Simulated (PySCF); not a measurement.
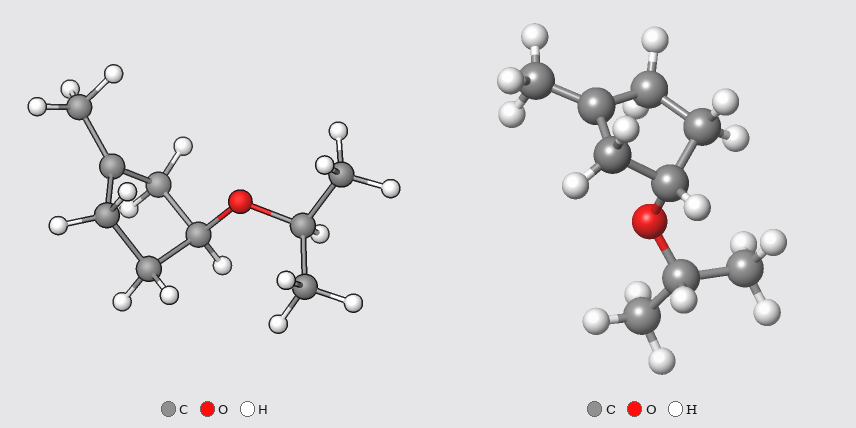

The same structure drawn twice, from different directions.

Charge +1, singlet. The computed structure is the end point of a PBE0-D3(BJ)/def2-SVP optimisation. No frequency run is at hand to confirm it as a minimum.

Description:

The species is C9H17O(+). As SMILES it reads `C[C+]1CC[C@H](OC(C)C)C1`. Independent rings (smallest set): 1 of 5 members. Among its groups: ether. This geometry has C1 symmetry. Coordination: 8 C tetrahedral; 1 C trigonal planar; 1 O bent.

More results for the same structure follow; atom numbers are the same in all pictures, views and colours differ.

## Geometry

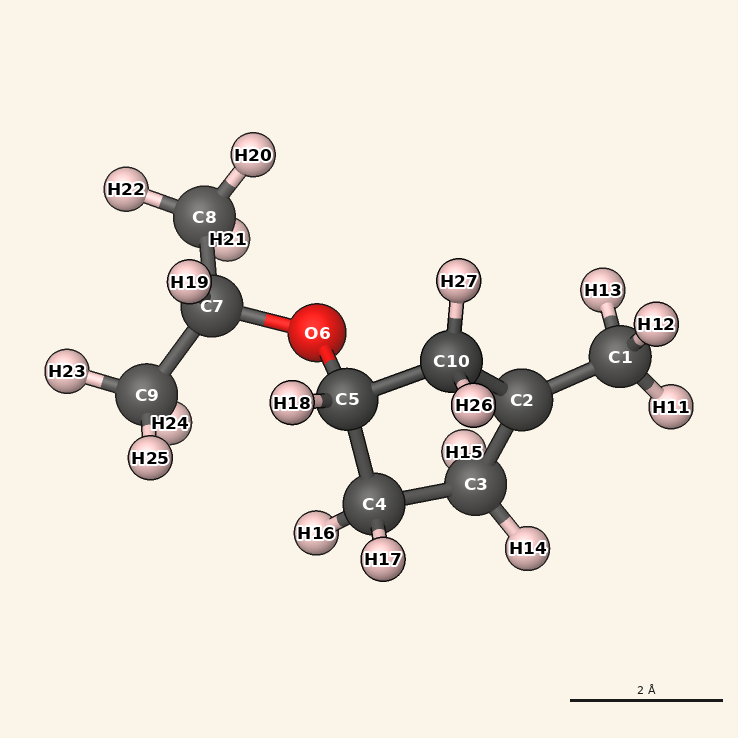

No frequency run is at hand to confirm it as a minimum.

Give the bond lengths. Leave out bonds to hydrogen.

| bond | length (Å) | order |
| --- | --- | --- |
| C1–C2 | 1.452 | single |
| C2–C3 | 1.462 | single |
| C2–C10 | 1.455 | single |
| C3–C4 | 1.527 | single |
| C4–C5 | 1.537 | single |
| C5–O6 | 1.388 | single |
| C5–C10 | 1.542 | single |
| O6–C7 | 1.436 | single |
| C7–C8 | 1.511 | single |
| C7–C9 | 1.517 | single |

## Electronic properties

No frequency run is at hand to confirm it as a minimum. Level of theory: PBE0/pcSseg-1 in tetrahydrofuran (IEF-PCM) (PySCF 2.14.0).

What is the HOMO energy (Kohn–Sham orbital)?

−8.11 eV.

What is the LUMO energy (Kohn–Sham orbital)?

−4.05 eV.

## NMR shielding

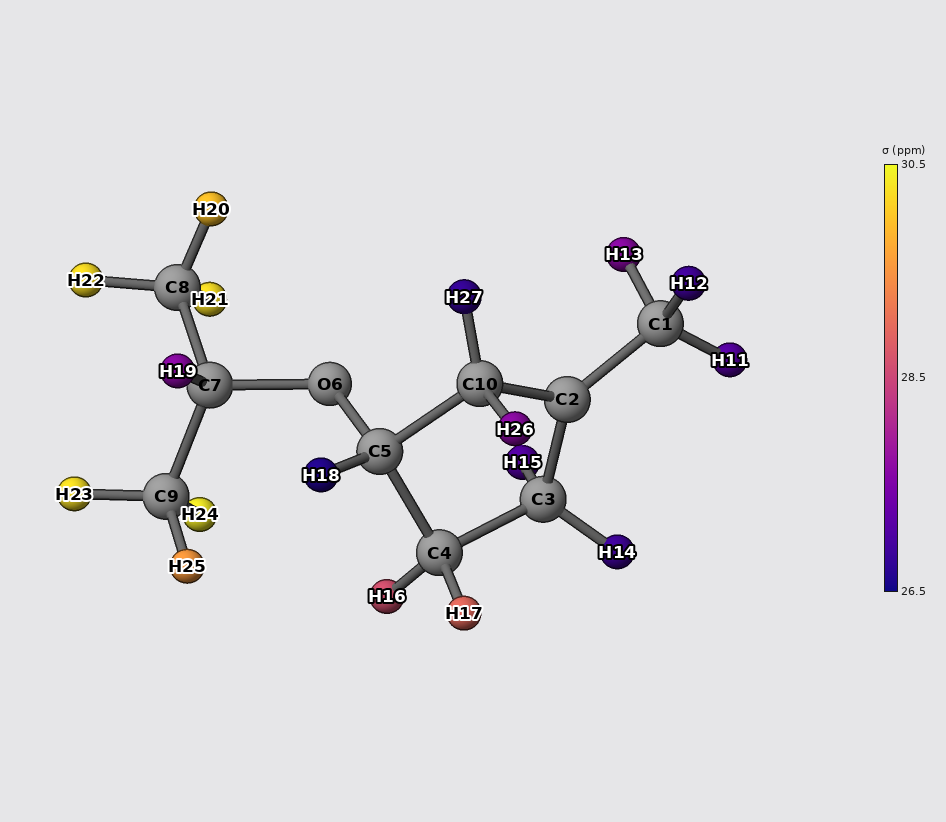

Atoms are coloured by their isotropic NMR shieldings (H only, the others grey). No frequency run is at hand to confirm it as a minimum. Method: GIAO PBE0/pcSseg-1 NMR shielding, non-relativistic, IEF-PCM dimethylsulfoxide (PySCF 2.14.0).

Which H atom is the most shielded (lowest chemical shift)?

H24 (30.38 ppm).

Which H atom is the least shielded (highest chemical shift)?

H18 (26.65 ppm).

How wide is the range of H shifts?

3.73 ppm.

List the isotropic NMR shieldings of the H atoms.

```
atom  σ (ppm)
 H11    27.12
 H12    26.91
 H13    27.65
 H14    26.89
 H15    27.08
 H16    28.65
 H17    28.97
 H18    26.65
 H19    27.65
 H20    29.97
 H21    30.26
 H22    30.24
 H23    30.27
 H24    30.38
 H25    29.55
 H26    27.66
 H27    26.80
```

## Ring current

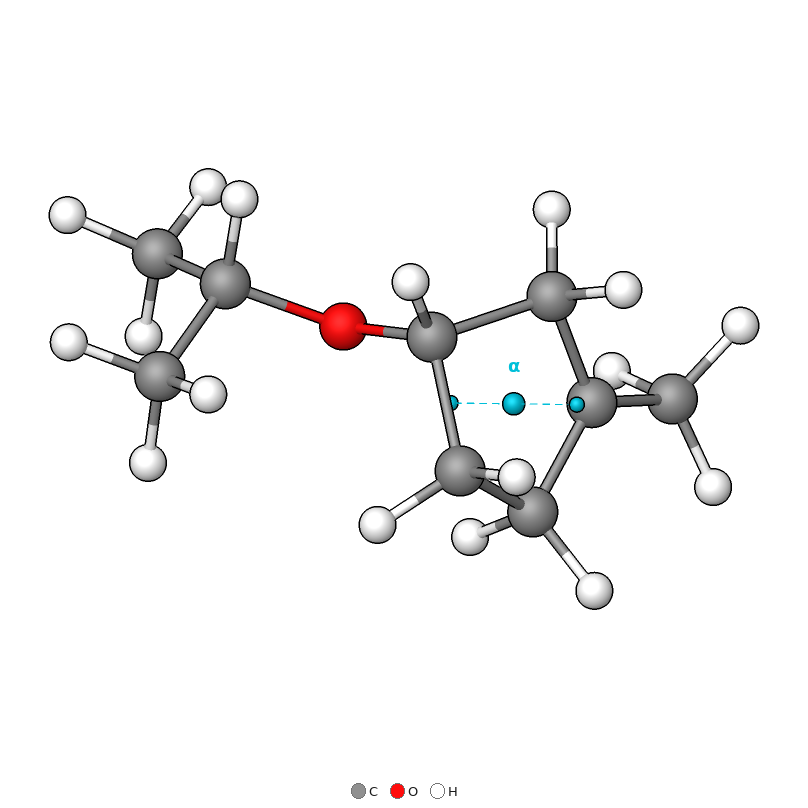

The small points mark where nucleus-independent chemical shifts (NICS) were computed: at the centre of each lettered ring and 1 Å above and below it. No frequency run is at hand to confirm it as a minimum. Method: GIAO PBE0/pcSseg-1 NMR shielding, non-relativistic, IEF-PCM tetrahydrofuran (PySCF 2.14.0).

Give NICS(0), NICS(1) and the out-of-plane component NICS(1)zz for each ring (means of the two sides).

| ring | members | NICS(0) | NICS(1) | NICS(1)zz |
| --- | --- | --- | --- | --- |
| α | C5 | 0.9 | −3.5 | −4.5 |

Values in ppm.

What do the values say about the ring currents?

Ring α: weak, as in a non-aromatic ring. NICS is one index among several.

## Charges

The questions are on IAO charges. No frequency run is at hand to confirm it as a minimum. Properties computed with PBE0/pcSseg-1 in dimethylsulfoxide (IEF-PCM) (PySCF 2.14.0).

Which atom carries the highest charge (most positive or least negative)?

C2 (0.36 e).

And the lowest?

C1, O6, C9 (−0.43 e).

List the IAO charges.

| atom | value (e) |
| --- | --- |
| C1 | −0.43 |
| C2 | 0.36 |
| C3 | −0.28 |
| C4 | −0.28 |
| C5 | 0.10 |
| O6 | −0.43 |
| C7 | 0.11 |
| C8 | −0.42 |
| C9 | −0.43 |
| C10 | −0.28 |
| H11 | 0.19 |
| H12 | 0.21 |
| H13 | 0.24 |
| H14 | 0.21 |
| H15 | 0.23 |
| H16 | 0.16 |
| H17 | 0.16 |
| H18 | 0.15 |
| H19 | 0.13 |
| H20 | 0.15 |
| H21 | 0.14 |
| H22 | 0.15 |
| H23 | 0.15 |
| H24 | 0.14 |
| H25 | 0.14 |
| H26 | 0.24 |
| H27 | 0.20 |

Wall time of the runs with 27 atoms in the input: PBE0/pcSseg-1 NMR shielding (2 runs), 80 s each; PBE0-D3(BJ)/def2-SVP geometry optimisation, 7.2 min. They ran on one thread (processor not recorded). This isn't a like-for-like benchmark.
